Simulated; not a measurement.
**Single-point calculation of GaN**

System: GaN (2 atoms in the cell).
Method: DFT LDA, scalar-relativistic, plane waves, PAW, no spin polarisation.

It belongs to a series of runs on one base structure; here: volume × 1.000 of the coarse rest volume. Figures and captions count atoms from 1; the log counts them from 0 in places.

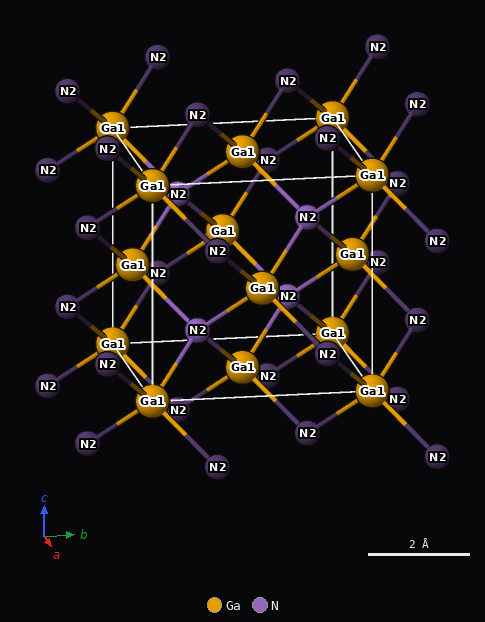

**Figure 1.** The structure (ball-and-stick view of the cell 4 times as large as that of the calculation, set on its symmetry axes, seen slightly off an axis; neighbours outside the cell are drawn fainter; atoms are numbered from 1 in the order of the input). An atom can appear more than once, as a periodic image.

**Summary**

| quantity | value |
| --- | --- |
| outcome | converged |
| space group (tolerance 0.01 Å) | F-43m (216) |
| electrons treated | 18 |
| free energy | −4082.0830 eV |
| Fermi energy | 10.801 eV |
| gap on the k-point mesh | 1.96 eV |
| pressure | 0.04 GPa |
| largest force (length of the vector) | under 0.001 eV/Å |
| hardware | 4 threads of Oxide Virtual Turin-like (Zen 5), 32 GiB of memory available, shared host |
| wall time | 0.65 s (CPU time 1.4 s) |
| peak memory | 0.33 GiB |

**The input**
```yaml
crystal:
  lattice:
    - [0.0, 2.2275, 2.2275]
    - [2.2275, 0.0, 2.2275]
    - [2.2275, 2.2275, 0.0]
  atoms:
    - { symbol: Ga, position: [0.0, 0.0, 0.0] }
    - { symbol: "N", position: [0.25, 0.25, 0.25] }
basis:
  ecutwfc: 420
kpoints:
  mp_grid: { grid: [8, 8, 8] }
hamiltonian:
  xc: lda
scf:
  occupations: { method: gaussian, width: 0.02 }
output:
  forces: true
  stress: true
  eigenvalues: true
```

Launch command:
```bash
dft run input.yaml --threads 4 --pin off --max-ram 12288MiB --backend cpu --events-out ev --progress --plain --runs-dir out
```

**The program's output**
```
Engine: dft, x86_64-unknown-linux-gnu
Pseudopotentials: kind: paw
Pseudopotential: Ga, paw, valence charge 13, recommended cutoff 420 eV (normal), Ga.paw
Pseudopotential: N, paw, valence charge 5, recommended cutoff 420 eV (normal), N.paw
Functional definition: SPW92
  exchange = slater_x
  correlation = pw_c
Crystal: 2 atoms, lattice volume = 22.105 Å³
Basis set: ecut = 420 eV, 411 PW (Γ)
Bands: 13, of which v1, the nominal top of the filled ones, is band 9 counted from 1 (8 counted from 0)
Symmetry: 24 space group operations
Space group: F-43m (ITA 216), of the structure as read, at distance tolerance 2.8e-5 Å
k-points: 29 of 512 (time reversal used)
Non-local potential: Ga, projectors of the file, l = 0: 2, l = 1: 2, l = 2: 3, l = 3: 1
Non-local potential: N, projectors of the file, l = 0: 2, l = 1: 2, l = 2: 1
PAW form: soft (Blöchl's): semilocal exchange-correlation on the pseudo side does not see the compensation charge
PAW frozen core: Ga, regenerated for the run's functional, and the local potential with it (the file was generated under x = pbe(κ = 0.804, μ = 0.2195149727645171), c = pbe(β = 0.06672455060314922))
PAW frozen core: N, regenerated for the run's functional, and the local potential with it (the file was generated under x = pbe(κ = 0.804, μ = 0.2195149727645171), c = pbe(β = 0.06672455060314922))
PAW one-centre angular grid: Ga, 590 points (default); XC on 64 Gauss nodes
PAW one-centre angular grid: N, 110 points (default); XC on 64 Gauss nodes
Initial density: superposition of atomic densities (neutral atoms: chi_scale 0, normalization atom), corrected by the library's trained network
Initial wavefunctions: pseudopotential atomic-orbital guess
Functional: x = slater, c = lda
SCF iter   1: F=—  HF=-4082.093497 eV  |F-HF|=—  |Δ(HF+E_count)|=         —  Δρ=1.30e-2  dr2=3.49e-2  ethr=1.77e-3  ⟨swp⟩=5.2  Hψ=2061  notcnv=0
preconditioner: auto → none  [insulator: Δε(μ)=1.854 eV  Ē_g=18.901 eV  σ=0.020 eV  W_gap=1.00  n_scr=8 (ndim 8)  ℏωp=33.5 eV  f_vac=0.000  D(μ)=0.00/eV (n_scr^D=0)  ε∞_Penn≈4.1]
SCF iter   2: F=—  HF=-4082.084450 eV  |F-HF|=—  |Δ(HF+E_count)|=   9.05e-3  Δρ=4.60e-3  dr2=4.86e-3  ethr=1.94e-4  ⟨swp⟩=2.0  Hψ=719  notcnv=0
SCF iter   3: F=—  HF=-4082.083147 eV  |F-HF|=—  |Δ(HF+E_count)|=   1.30e-3  Δρ=1.45e-3  dr2=1.71e-4  ethr=2.70e-5  ⟨swp⟩=2.8  Hψ=701  notcnv=0
SCF iter   4: F=—  HF=-4082.083005 eV  |F-HF|=—  |Δ(HF+E_count)|=   1.42e-4  Δρ=3.90e-4  dr2=9.85e-6  ethr=9.49e-7  ⟨swp⟩=2.1  Hψ=675  notcnv=0
SCF iter   5: F=—  HF=-4082.083010 eV  |F-HF|=—  |Δ(HF+E_count)|=   5.55e-6  Δρ=2.55e-5  dr2=6.66e-8  ethr=5.47e-8  ⟨swp⟩=2.8  Hψ=620  notcnv=0
SCF iter   6: F=-4082.083010 eV  HF=-4082.083010 eV  |F-HF|=1.21e-9  |Δ(HF+E_count)|=   1.02e-8  Δρ=4.00e-6  dr2=2.48e-9  ethr=3.70e-10  ⟨swp⟩=2.3  Hψ=1246  notcnv=0
SCF 1 converged in 6 iterations: F = -4082.083010 eV  dr2 = 2.48e-9
  greatest PAW one-centre occupation: 0.996 electrons in one spin orbital (limit 2), on the Ga atom at site 0 (counted from 0), in its partial waves of l = 2
```

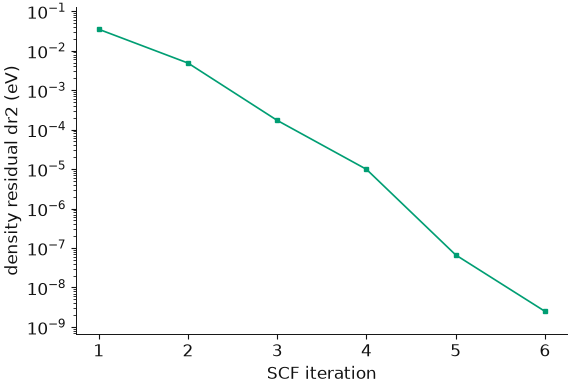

**Figure 2.** Convergence of the self-consistent field: density residual dr2 against the SCF iteration. The residual falls at every step.

```
SCF converged after 6 iterations
Free energy (F): -4082.083010 eV
Harris-Foulkes:  -4082.083010 eV  (|F-HF|=1.21e-9)
Internal energy: -4082.083010 eV  (E = F + TS)
E sigma→0 (E₀):  -4082.083010 eV
Fermi energy:    10.800538 eV
--- Per-component energies (eV) ---
  E_band       = -4.584568
  E_kinetic    = 247.978876
  E_local      = -1925.888382  (includes V_loc(G=0)·N_el)
  E_nonlocal   = 477.639577
  E_hartree    = 885.545748
  E_xc         = -128.243428
  E_vxc        = -134.721353  (∫ρ·V_xc dr)
  E_paw        = -2034.959560  (= ΣΔE_a)
  E_vpaw       = -440.685464  (= ΣTr[D̂ρ^β])
  E_aug_tail   = 0.000005  (compensation charges beyond the density's cutoff)
  E_ewald      = -1605.964370
  E_core_change = 1.808524  (= ΣΔE_core)
  E_smearing   = -0.000000  (= −TS)
  E_closure    = 0.000000  (closes the sum)
  Σ components = -4082.083010   (vs F -4082.083010, Δ=0.00e0)
--- Forces (eV/Å), atoms counted from 1 ---
  atom   1  Ga     0.00000000    -0.00000000    -0.00000000
  atom   2  N     -0.00000000    -0.00000000    -0.00000000
  max |Σ_I F_I| component: 3.24e-17 eV/Å
--- Stress (GPa, compression-positive) ---
        0.040324      -0.000000      -0.000000
        0.000000       0.040324       0.000000
       -0.000000       0.000000       0.040324
  P = ⅓ Tr σ = 0.0403 GPa (0.403 kbar)
--- Band table (eV; the first three rows and the last of 29) ---
  k-point 0: bands = ["-6.2917", "-3.8080", "-3.8080", "-3.8080", "-3.4568", "-3.4568", "9.8222", "9.8222", "9.8222", "11.7787", "20.1555", "20.1555", "20.1555"]
  k-point 1: bands = ["-6.1107", "-3.7855", "-3.7855", "-3.7437", "-3.4587", "-3.4587", "8.3033", "9.6494", "9.6494", "12.8782", "19.4451", "20.4030", "20.4030"]
  k-point 2: bands = ["-5.7090", "-3.7413", "-3.7413", "-3.4519", "-3.4519", "-3.4259", "5.8866", "9.2699", "9.2699", "14.0445", "18.6318", "20.6281", "20.6281"]
  k-point 28: bands = ["-5.1584", "-3.6525", "-3.6169", "-3.4472", "-3.4466", "-1.2606", "3.9051", "5.9256", "5.9561", "16.0094", "18.3942", "20.2421", "20.8751"]
```

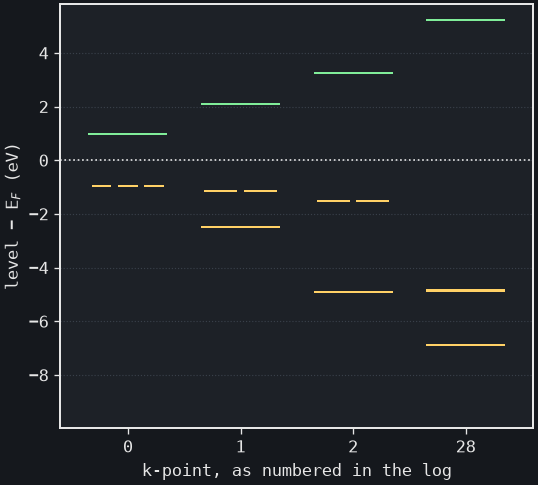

**Figure 3.** Kohn–Sham levels near the Fermi level (dotted) at the few k-points that the log prints; levels within 0.02 eV of each other stand side by side. Among these points the highest filled and lowest empty levels are 1.96 eV apart, which is the gap on the mesh.
